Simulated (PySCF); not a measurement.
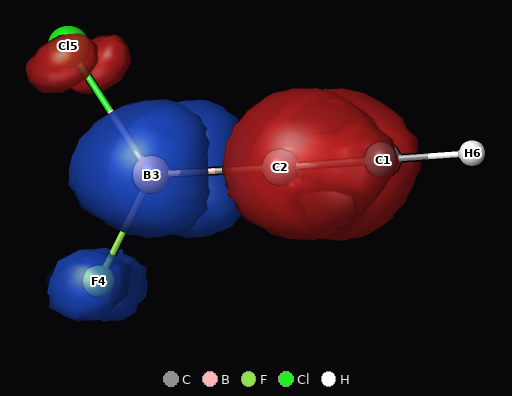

Figure. C₂HBClF, SMILES `C#CB(F)Cl`. Unrelaxed difference density of S₃ less the ground state (full linear response singlet states), ±0.03 e/Å³; blue: gain, red: loss.

PySCF calculation, PBE/6-311G**, gas phase; geometry: GFN2-xTB. No frequency check shows the geometry to be a minimum. GFN2-xTB bond lengths at metals and heavier atoms can be off by up to 0.1 Å and shapes distorted, which carries into these values. Without diffuse functions Rydberg states are missing, so the states' numbers hold for this basis only.

Coordinates in Å:

```
C1      -2.5077   -0.5183    0.0000
C2      -1.3745   -0.1119    0.0000
B3       0.0596    0.3731    0.0000
F4       0.3339    1.6674    0.0000
Cl5      1.3817   -0.7189    0.0000
H6      -3.4993   -0.8694    0.0000
```

> How does the charge move on excitation?

0.51 e is displaced in all, of which about 0.4 e passes between atoms: C2 (0.20 e) and C1 (0.14 e) lose electrons and B3 (0.27 e) and F4 (0.08 e) gain them. The state: 5.73 eV (216 nm), f = 0.105 (bright); the leading pair carries 82 %; hole on C1 (39 %), C2 (38 %) and Cl5 (15 %), electron on B3 (32 %), C1 (25 %) and C2 (18 %) (shares are of the whole state, not of the leading pair alone); their centroids lie 0.7 Å apart; S₂ lies within 0.1 eV of it.

The PySCF run behind this (6 atoms in its input) took 65 s of wall time on one thread of Intel Xeon at 2.7 GHz. The host was shared, so the time is rough.
